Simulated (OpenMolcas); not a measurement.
# C8H18 (4-methylheptane): a chain of runs

Aim: a single-point energy (HF/ANO-RCC-VDZ), then the energy (CASSCF(4,4)/ANO-RCC-VDZ), then the energy (CASPT2(4,4)/ANO-RCC-VDZ) of C8H18 (4-methylheptane). 

Program for the calculation: OpenMolcas 26.06.

## 1. The molecule

The species is C8H18 (26 atoms), typed as a singlet with charge 0. SMILES: `CCCC(C)CCC`. Geometry: relaxed at PBE0-D4/def2-TZVP.

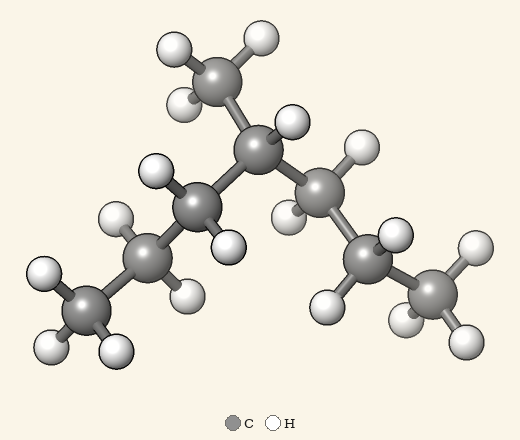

The structure, seen from a chosen angle (carbon grey, hydrogen white).

## 2. A single-point energy at HF/ANO-RCC-VDZ (DKH2, RICD fitting) (run 1)

geom.xyz reads:

```xyz
26

C     -0.811100    -1.040700    -2.907500
C     -0.776500    -0.191200    -1.648600
C     -0.772600    -1.037700    -0.384500
C     -0.788600    -0.265200     0.937300
C     -2.109600     0.461400     1.152200
C      0.381700     0.703600     1.090700
C      1.759500     0.075100     0.965300
C      2.879100     1.062100     1.246600
H     -1.708200    -1.665600    -2.935900
H     -0.805900    -0.425400    -3.810200
H      0.054100    -1.708300    -2.955400
H     -1.637400     0.485200    -1.643900
H      0.112100     0.448800    -1.669300
H     -1.644000    -1.703900    -0.403100
H      0.102400    -1.697100    -0.407700
H     -0.693300    -1.014800     1.734800
H     -2.145000     0.923500     2.142200
H     -2.958300    -0.223100     1.071500
H     -2.252800     1.257900     0.416900
H      0.301400     1.185200     2.073200
H      0.284400     1.514600     0.358000
H      1.833500    -0.773700     1.655700
H      1.889000    -0.340900    -0.039400
H      2.802900     1.466300     2.260000
H      2.840600     1.907400     0.553500
H      3.862400     0.596600     1.147300
```

step1.input reads:

```
>>> EXPORT MOLCAS_PRINT=2
&gateway
coord=geom.xyz
basis=ANO-RCC-VDZ
group=NoSym
ricd
&seward
&scf
prorbitals=1 1
```

Launch:

```console
$ export MOLCAS_MEM=1860
$ pymolcas step1.input > step1.log
```

Standard output:

```text
--- Start Module: gateway ---

                                              &GATEWAY

                       available to each process: 1.9 GB of memory, 1 thread

++    Symmetry information:
      ---------------------

                    Character Table for C1

                             E
                    a        1  x, y, xy, Rz, z, xz, Ry, yz, Rx, I
--

++    Basis set information:
      ----------------------

      Basis set label: C.ANO-RCC...3S2P.

      Electronic valence basis set:
      ------------------
      Associated Effective Charge   6.000000 au
      Associated Actual Charge      6.000000 au
      Nuclear Model: Point charge

[... 105 lines left out ...]
      Nuclear repulsion energy =  404.49200679
[... 43 lines left out ...]
++ Convergence information
                                   SCF        iterations: Energy and convergence statistics
[... 14 lines left out ...]
       Convergence after  10 Iterations
[... 3 lines left out ...]
 *                                             SCF/KS-DFT Program, Final results                                             *
 *                                                       Final Results                                                       *
[... 121 lines left out ...]
++    Molecular properties:
      ---------------------

      Charge (e):
                      =   -0.0000
      Dipole Moment (debye):
      Origin of the operator (angstrom)=   -0.0229   -0.0224    0.0435
                   X=  2.5721E-02               Y= -1.4325E-02               Z=  1.7803E-02           Total=  3.4405E-02
      Quadrupole Moment (debye*angstrom):
      Origin of the operator (angstrom)=   -0.0229   -0.0224    0.0435
                  XX= -5.7125E+01              XY= -1.8027E-01              XZ= -1.1624E-01              YY= -5.7149E+01
                  YZ= -5.4406E-01              ZZ= -5.6938E+01
      In traceless form (debye*angstrom)
                  XX= -8.1602E-02              XY= -2.7040E-01              XZ= -1.7435E-01              YY= -1.1697E-01
                  YZ= -8.1609E-01              ZZ=  1.9857E-01
--

--- Stop Module: scf /rc=_RC_ALL_IS_WELL_ ---
--- Module scf spent 4 seconds ---

.##################.
.# Happy landing! #.
.##################.

    Timing: Wall=9.91 User=9.31 System=0.56
```

It took 11 s on 1 thread of Arm Neoverse N1, shared host; peak memory 0.083 GiB.

## 3. A single-point energy at CASSCF(4,4)/ANO-RCC-VDZ (DKH2, RICD fitting) (run 2)

geom.xyz is that of step 2.

step2.inp reads:

```
&GATEWAY
 Coord=geom.xyz
 Basis=ANO-RCC-VDZ
 Group=NoSym
 RICD

&SEWARD

&RASSCF
 FileOrb=$CurrDir/step1.ScfOrb
 Spin=1
 Nactel=4 0 0
 Inactive=31
 Ras2=4
 OrbListing=Nothing
 OrbAppear=Compact
```

Launch:

```console
$ export MOLCAS_MEM=1860
$ pymolcas step2.inp > step2.log
```

Standard output:

```text
--- Start Module: gateway ---

                                              &GATEWAY

                       available to each process: 1.9 GB of memory, 1 thread

++    Symmetry information:
      ---------------------

                    Character Table for C1

                             E
                    a        1  x, y, xy, Rz, z, xz, Ry, yz, Rx, I
--

++    Basis set information:
      ----------------------

      Basis set label: C.ANO-RCC...3S2P.

      Electronic valence basis set:
      ------------------
      Associated Effective Charge   6.000000 au
      Associated Actual Charge      6.000000 au
      Nuclear Model: Point charge

[... 105 lines left out ...]
      Nuclear repulsion energy =  404.49200679
[... 78 lines left out ...]
      Convergence after 34 iterations
[... 10 lines left out ...]
      printout of CI-coefficients larger than  0.05 for root  1
[... 1 line left out ...]
      conf/sym  1111     Coeff  Weight
[... 9 lines left out ...]
      *                                                    Final results                                                     *
[... 6 lines left out ...]
      RASSCF energy for state  1                   -313.51042323
[... 12 lines left out ...]
::    RASSCF root number  1 Total energy:   -313.51042323
[... 39 lines left out ...]
      Dipole Moment (debye):
[... 60 lines left out ...]
--

      Average orbitals are written to the RASORB file
      Natural orbitals for root   1 are written to the RASORB.1 file
      Spin density orbitals for root   1 are written to the SPDORB.1 file

--- Stop Module: rasscf /rc=_RC_ALL_IS_WELL_ ---
--- Module rasscf spent 18 seconds ---

.##################.
.# Happy landing! #.
.##################.

    Timing: Wall=23.27 User=22.20 System=1.00
```

Wall time 24 s (1 thread of Arm Neoverse N1, shared host); peak memory 0.083 GiB.

## 4. A single-point energy at CASPT2(4,4)/ANO-RCC-VDZ (DKH2, RICD fitting, ipea shift 0.25 Eh, pt2 variant SS) (run 3)

geom.xyz is that of step 3.

step3.input reads:

```
* C8H18 CASPT2

&GATEWAY
  COORD = geom.xyz
  BASIS = ANO-RCC-VDZ
  GROUP = NoSym
  RICD

&SEWARD

&RASSCF
  FILEORB = $CurrDir/step2.RasOrb
  SPIN = 1
  NACTEL = 4 0 0
  INACTIVE = 31
  RAS2 = 4
  ORBLISTING = Nothing
  ORBAPPEAR = Compact

&CASPT2
  IMAGINARY = 0.2
```

Launch:

```console
$ export MOLCAS_MEM=1860
$ pymolcas step3.input > step3.log
```

Standard output:

```text
--- Start Module: gateway ---

                                              &GATEWAY

                       available to each process: 1.9 GB of memory, 1 thread

++    Symmetry information:
      ---------------------

                    Character Table for C1

                             E
                    a        1  x, y, xy, Rz, z, xz, Ry, yz, Rx, I
--

++    Basis set information:
      ----------------------

      Basis set label: C.ANO-RCC...3S2P.

      Electronic valence basis set:
      ------------------
      Associated Effective Charge   6.000000 au
      Associated Actual Charge      6.000000 au
      Nuclear Model: Point charge

[... 174 lines left out ...]
                                         RASSCF iterations: Energy and convergence statistics
[... 19 lines left out ...]
      printout of CI-coefficients larger than  0.05 for root  1
[... 7 lines left out ...]
      Natural orbitals and occupation numbers for root  1
[... 10 lines left out ...]
      RASSCF energy for state  1                   -313.51042323
[... 13 lines left out ...]
      Von Neumann Entropy (Root   1) =  0.15694
[... 103 lines left out ...]
      Spin density orbitals for root   1 are written to the SPDORB.1 file
[... 95 lines left out ...]
  FINAL CASPT2 RESULT:
[... 7 lines left out ...]
      Reference weight:           0.79151
[... 1 line left out ...]
      Contributions to the CASPT2 correlation energy
      Active & Virtual Only:         -0.0096262090
      One Inactive Excited:          -0.0611254694
      Two Inactive Excited:          -0.6303314595

++ Denominators, etc.
--------------------------------------------------------------------------------------------------------------
 Report on small energy denominators, large coefficients, and large energy contributions.
CASE  SYMM ACTIVE-MIX  NON-ACTIVE INDICES          DENOMINATOR     RHS VALUE       COEFFICIENT     CONTRIBUTION
--

   (Skipping property calculation,
    use PROP keyword to activate)
--

  Total CASPT2 energies:
::    CASPT2 Root  1     Total energy:   -314.21570232

  A NEW JOBIPH FILE NAMED 'JOBMIX' IS PREPARED.
********************************************************************************
--- Stop Module: caspt2 /rc=_RC_ALL_IS_WELL_ ---
--- Module caspt2 spent 6 seconds ---

.##################.
.# Happy landing! #.
.##################.

    Timing: Wall=16.63 User=14.72 System=1.85
```

Wall time 17 s (1 thread of Arm Neoverse N1, shared host); peak memory 0.083 GiB.

## 5. Results

| quantity | value |
| --- | --- |
| run 1, HF/ANO-RCC-VDZ: total energy | -313.47539 Eh |
| run 1, HF/ANO-RCC-VDZ: dipole moment | 0.03 D |
| run 1, HF/ANO-RCC-VDZ: HOMO energy | -11.84 eV |
| run 1, HF/ANO-RCC-VDZ: LUMO energy | 2.49 eV |
| run 1, HF/ANO-RCC-VDZ: HOMO–LUMO gap | 14.34 eV |
| run 2, CASSCF(4,4)/ANO-RCC-VDZ: total energy | -313.51042 Eh |
| run 2, CASSCF(4,4)/ANO-RCC-VDZ: dipole moment (CASSCF density) | 0.06 D |
| run 3, CASPT2(4,4)/ANO-RCC-VDZ: total energy | -314.21570 Eh |
| run 3, CASPT2(4,4)/ANO-RCC-VDZ: dipole moment (CASSCF density) | 0.06 D |
